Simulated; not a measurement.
# C2H9AlClN: what the fields show

```xyz
14

Al    0.5055   -0.1828   -0.0293
N    -0.2985    1.6912    0.4207
C    -0.1618   -1.3168    1.4418
C    -0.0506   -0.4663   -1.9018
H     0.5215    2.2983    0.5781
Cl    2.5770    0.4926    0.2096
H    -0.8548    2.1051   -0.3403
H    -0.8706    1.7081    1.2765
H    -1.2718   -1.3998    1.4499
H     0.2270   -2.3545    1.3465
H     0.1573   -0.9538    2.4430
H    -1.1532   -0.5620   -2.0126
H     0.3858   -1.4064   -2.3028
H     0.2872    0.3473   -2.5793
```

The calculation used RKS PBE-D4/def2-SVP.

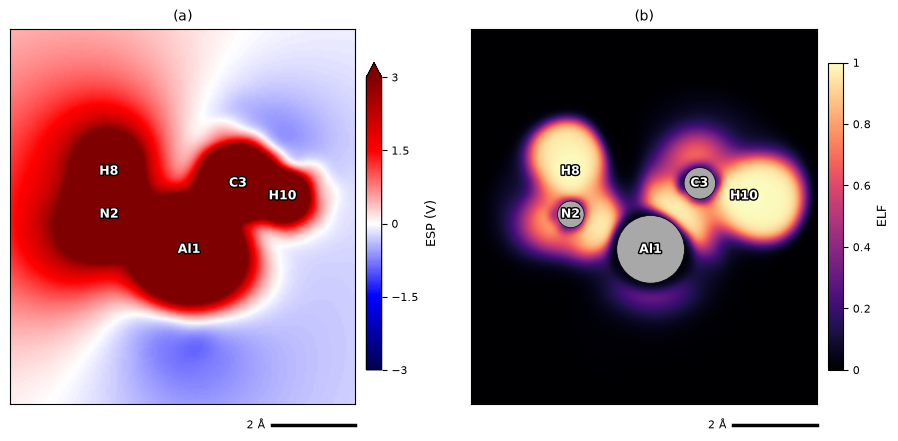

Figure 1. (a) electrostatic potential; (b) ELF on the plane of atoms Al1, C3 and H10. Grey discs cover the atomic cores in the ELF map.

Question: Interpret the plot.

Answer: The section cuts through Al, N, C and H sites.
C–Al (1.97 Å): the ELF peaks at about 0.95 between the atoms: a shared but strongly polarised pair.
Al–N (2.09 Å): the ELF peaks at about 0.95 in the valence shell of N, 0.8 Å from its nucleus, and is about 0.75 at the midpoint.
N–H (1.03 Å): the ELF climbs to about 1 towards the hydrogen, as it does in any bond to H (a covalent bond by its length).
C–H (1.11 Å): the ELF climbs to about 1 towards the hydrogen; an ordinary covalent bond to hydrogen.
In this plane, outside the dense part of the molecule, the potential is most negative (−0.9 V) near C3 and C4, which lies off the plane.

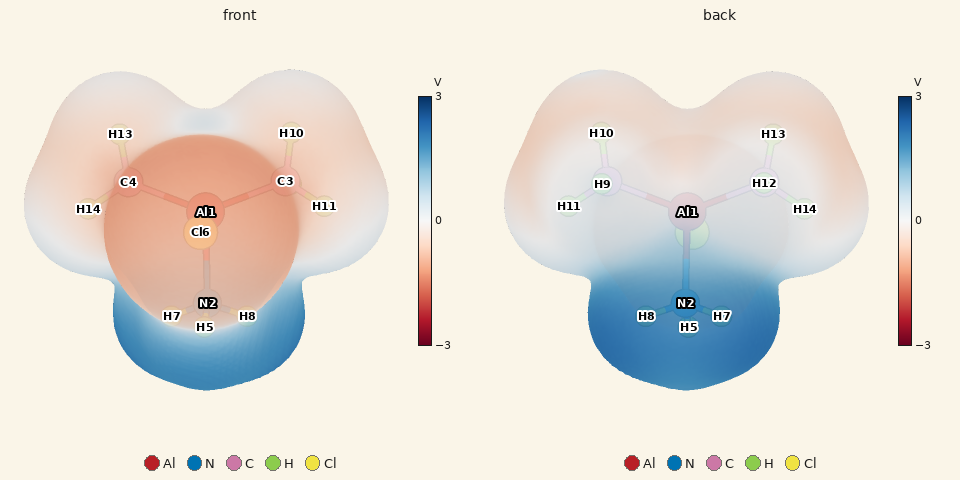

Figure 2. The electrostatic potential painted on the density surface at 0.001 e/bohr³, seen from the front and from behind; red is negative and blue positive.

Question: Where is the surface potential most negative and most positive?

Answer: The most negative region (about −1.2 V, or −28 kcal/mol for a unit charge) lies over Cl6, the most positive (about +2.2 V, or +51 kcal/mol for a unit charge) over H7 and H8.

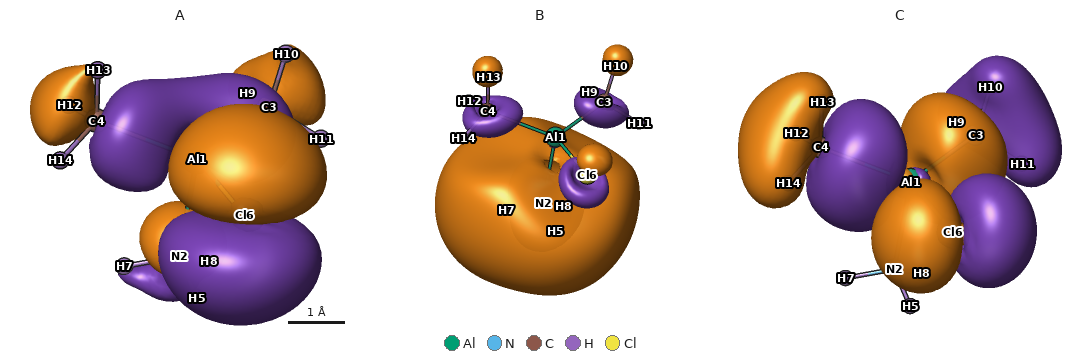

Figure 3. Three frontier orbitals at ±0.06 Å⁻³ᐟ² (orange and purple are the two phases), in no order.

Question: Order the three orbitals by energy and name them.

Answer: A is the HOMO−1 (−6.43 eV). Its weight (Hirshfeld) is mainly on Cl6 (about 75 %) and Al1 (about 10 %); largely a lone pair of Cl6. C is the HOMO (−5.68 eV). It lies mainly on C3 (about 25 %), C4 (about 25 %), Cl6 (about 25 %) and Al1 (about 15 %). B is the LUMO (−0.55 eV). It lies mainly on N2 (about 20 %), H7 (about 20 %), H8 (about 20 %) and H5 (about 15 %).

Question: What is the HOMO–LUMO gap?

Answer: 5.13 eV between the orbital energies.

Timing: the PBE-D4/def2-SVP relaxation behind this (14 atoms in its input) took 37 s of wall time on 4 threads of Arm Neoverse N1, with a peak memory of 0.18 GiB. Launch command: `dft run input.yaml --threads 4 --pin off --max-ram 5120MiB --backend cpu --events-out ev --progress --plain --runs-dir out`. The host was shared, so the time is rough. The program was a development build.
